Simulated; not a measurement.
**Two runs on CHBrF**

System: CHBrF, multiplicity 2, SMILES F[CH]Br.
Method of the first run: UKS PBE0-D4/def2-SVP.

The geometry comes from this level: PBE0-D4/def2-TZVP. Text and figures count atoms from 1; the logs count them from 0 in places.

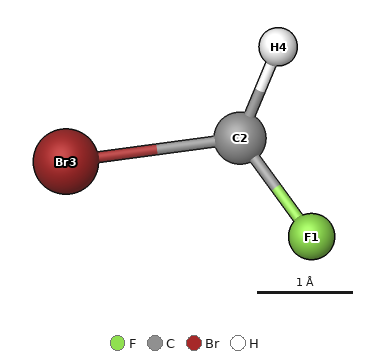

The input geometry (ball-and-stick view, seen at an oblique angle; atoms are numbered from 1 in the order of the input). Bond lengths as drawn: Br–C 1.86 Å, C–F 1.32 Å and C–H 1.09 Å.

### Input, the first run
```yaml
crystal:
  periodic: [false, false, false]
  atoms:
    - {symbol: F, position_ang: [-0.273304, -1.047606, 0.789080]}
    - {symbol: C, position_ang: [0.224520, -0.188492, -0.084352]}
    - {symbol: Br, position_ang: [-1.030164, 0.869293, -0.965547]}
    - {symbol: H, position_ang: [1.134448, 0.306505, 0.240520]}
basis:
  gaussian: {orbitals: def2-SVP}
magnetization: {spin_polarized: true, initial_magnetization: 1}
hamiltonian: {xc: pbe0, dispersion: d4}
output: {orbitals: {seedname: orbitals}}
```

Hardware: 2 CPU threads, shared host.

### Output (the first run)
```
Functional definition: PBE0
  parameter a = 0.25
  parameter kappa = 0.804
  parameter beta = 0.06672455060314922
  exchange = (1 - a)*pbe_x(kappa = kappa, mu = beta*pi^2/3) + a*exact_x
  correlation = pbe_c(beta = beta)
634 factors; integrals over basis functions are off by at most 7.9e-4 eV
mean field evaluation 1: about -73790.0866 eV, gradient 1.4e1 eV
mean field evaluation 2: about -73789.8199 eV, gradient 1.7e1 eV
mean field evaluation 4: about -73791.0234 eV, gradient 6.4e-1 eV
mean field evaluation 8: about -73791.1017 eV, gradient 1.4e-1 eV
mean field evaluation 16: about -73791.1018 eV, gradient 1.7e-4 eV
mean field -73791.10184049 eV, -2711.7729752328 hartree, gradient 2.2e-5 eV, S^2 0.753696; 0 other end points of the search recorded, 0 dependent functions left out
reference -73791.10185655 eV, -2711.7729758229 hartree; 26, 25 occupied and 39, 40 virtual orbitals, 634 factors
Total energy: -73791.14804575 eV, -2711.7746732449 hartree
```

For the second run the input was changed thus:
```diff
-hamiltonian: {xc: pbe0, dispersion: d4}
+hamiltonian: {xc: {name: wB97M-V}}
```

Predict how the results change.

The total energies belong to different models, so their difference says nothing on which is more stable or more accurate. The HOMO goes from −6.47 to −8.51 eV. The LUMO goes from −1.78 to 0.25 eV.

### Output (the second run)
```
Functional definition: wB97M-V
  parameter omega = 0.3/bohr
  parameter cx = 0.15
  parameter cx01 = 1.007
  parameter cx10 = 0.259
  parameter css00 = 0.443
  parameter css04 = -1.437
  parameter css10 = -4.535
  parameter css20 = -3.390
  parameter css43 = 4.278
  parameter cos00 = 1.000
  parameter cos10 = 1.358
  parameter cos20 = 2.924
  parameter cos21 = -8.812
  parameter cos60 = -1.390
  parameter cos61 = 9.142
  parameter b = 6.0
  parameter c = 0.01
  gx(w, u) = 1 - cx + cx01*u + cx10*w
  gss(w, u) = css00 + css04*u^4 + css10*w + css20*w^2 + css43*w^4*u^3
  gos(w, u) = cos00 + cos10*w + (cos20 + cos21*u)*w^2 + (cos60 + cos61*u)*w^6
  exchange = spin_sum(e_x_unif_sr(omega)*gx(b97_w, b97_u_x)) + cx*exact_x_sr(omega) + exact_x_lr(omega)
  correlation = spin_sum(e_c_pw_mod_same_spin*gss(b97_w, b97_u_same))
      + integral(e_c_pw_mod_opposite_spin*gos(b97_w_opposite, b97_u_opposite)) + vv10(b, c)
634 factors; integrals over basis functions are off by at most 7.9e-4 eV
122 factors; integrals over basis functions are off by at most 4.5e-6 eV
mean field evaluation 1: about -73797.1417 eV, gradient 1.3e1 eV
mean field evaluation 2: about -73797.3589 eV, gradient 1.2e1 eV
mean field evaluation 4: about -73797.7955 eV, gradient 5.0e-1 eV
mean field evaluation 8: about -73797.8446 eV, gradient 9.3e-2 eV
mean field evaluation 16: about -73797.8449 eV, gradient 5.5e-4 eV
mean field -73797.84486534 eV, -2712.0207768255 hartree, gradient 5.5e-5 eV, S^2 0.753253; 0 other end points of the search recorded, 0 dependent functions left out
reference -73797.84488823 eV, -2712.0207776666 hartree; 26, 25 occupied and 39, 40 virtual orbitals, 634 factors
Total energy: -73797.84488823 eV, -2712.0207776666 hartree
```

### The two runs side by side

```tsv
quantity	the first run	the second run
outcome	converged	converged
total energy (hartree)	−2711.774673	−2712.020778
HOMO (eV)	−6.47	−8.51
LUMO (eV)	−1.78	0.25
⟨S²⟩	0.754	0.753
basis functions	65	65
wall time (shared host)	1.2 s	4.1 s
```
